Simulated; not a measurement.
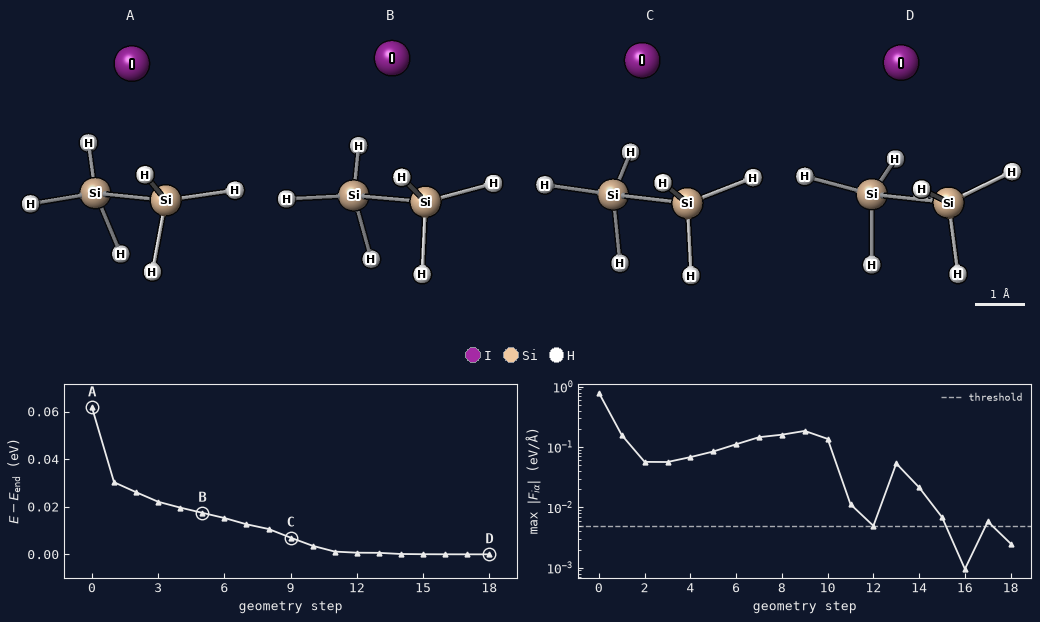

Frames of a relaxation of Si2H6I (multiplicity 2) (started from a transition state, displaced along its imaginary mode), marked on the history of the run. A ball-and-stick model, seen from a free direction.

Computed with UKS PBE0-D4/def2-TZVP.

The input:
```yaml
crystal:
  periodic: [false, false, false]
  atoms:
    - {symbol: I, position_ang: [-2.047832, -1.577071, -0.053979]}
    - {symbol: Si, position_ang: [-0.310979, 0.762311, -0.904936]}
    - {symbol: Si, position_ang: [0.574901, -0.536238, 0.959158]}
    - {symbol: H, position_ang: [-1.729786, 1.093010, -1.354495]}
    - {symbol: H, position_ang: [0.341423, 2.024676, -0.456754]}
    - {symbol: H, position_ang: [0.414648, 0.176932, -2.056775]}
    - {symbol: H, position_ang: [0.002400, -0.178336, 2.273921]}
    - {symbol: H, position_ang: [0.884379, -1.970197, 0.809299]}
    - {symbol: H, position_ang: [1.870646, 0.204914, 0.784662]}
basis:
  gaussian: {orbitals: def2-TZVP}
magnetization: {spin_polarized: true, initial_magnetization: 1}
hamiltonian: {xc: pbe0, dispersion: d4}
relax: {f_tol: 0.005, max_steps: 200}
```

Run as
```bash
dft run in.yaml --threads 8 --pin off --events-out ev --progress --plain --max-ram 19148MiB
```

**Describe the path.**

The energy falls by 0.062 eV in 18 geometry steps. Largest force component: 0.79 eV/Å at the start, 0.0025 eV/Å at the end. The forces were under the threshold at step 12 (counted from 0), but the run went on from there. The largest move after the best rigid fit is that of H5, 0.71 Å. Largest moves by element: H 0.71 Å, I 0.28 Å, Si 0.10 Å. Near-neighbour distances that change, for instance: I1–Si3 2.998 → 3.095 Å, I1–Si2 3.035 → 3.095 Å, Si2–H4 1.525 → 1.479 Å, Si2–Si3 2.438 → 2.445 Å. Bond angles that change, for instance: Si3–Si2–H4 132.8° → 115.5°, Si3–Si2–H6 101.9° → 115.5°, Si2–Si3–H9 87.8° → 95.8°. Among other motions, groups turn about Si2–Si3 by about 40°. From step 0 to 5: H atoms move most (0.22 Å), energy −0.044 eV. From step 5 to 9: H6 moves most (0.30 Å), energy −0.010 eV. From step 9 to 18: H5 moves most (0.22 Å), energy −0.007 eV.

```csv
step,"E − E(0), eV","largest force component, eV/Å"
0,0.0000,0.7930
1,-0.0314,0.1578
2,-0.0356,0.0568
3,-0.0396,0.0565
4,-0.0421,0.0681
5,-0.0443,0.0844
6,-0.0464,0.1112
7,-0.0491,0.1457
8,-0.0510,0.1602
9,-0.0547,0.1851
10,-0.0581,0.1366
11,-0.0605,0.0113
12,-0.0610,0.0049
13,-0.0611,0.0534
14,-0.0616,0.0214
15,-0.0616,0.0069
16,-0.0617,0.0010
17,-0.0617,0.0058
18,-0.0617,0.0025
```

Cost: the PBE0-D4/def2-TZVP run behind this (9 atoms in its input) took 1.8 min of wall time on 8 threads of Intel Xeon at 2.5 GHz. The host was shared, and the program was a development build.
